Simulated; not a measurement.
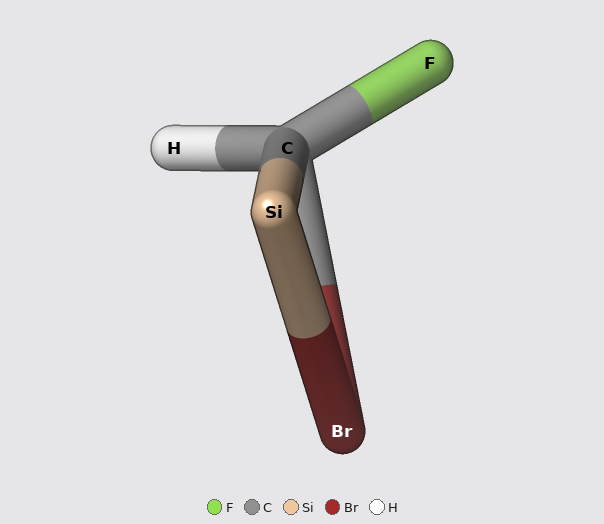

State: charge +1, singlet. The geometry was computed by an optimisation with PBE0-D4/def2-TZVP. No frequency run is at hand to confirm it as a minimum. Method: RKS PBE0-D4/def2-TZVPP.

### Estimate the HOMO energy (Kohn–Sham orbital).

−13.86 eV.

### What is the LUMO energy (Kohn–Sham orbital)?

−9.08 eV.

A run of the PBE0-D4/def2-TZVPP calculation behind this (5 atoms in its input) needed 3.5 s of wall time on 2 threads of Intel Xeon Platinum 8259CL. The host was shared, so the time is rough. The program was a development build.
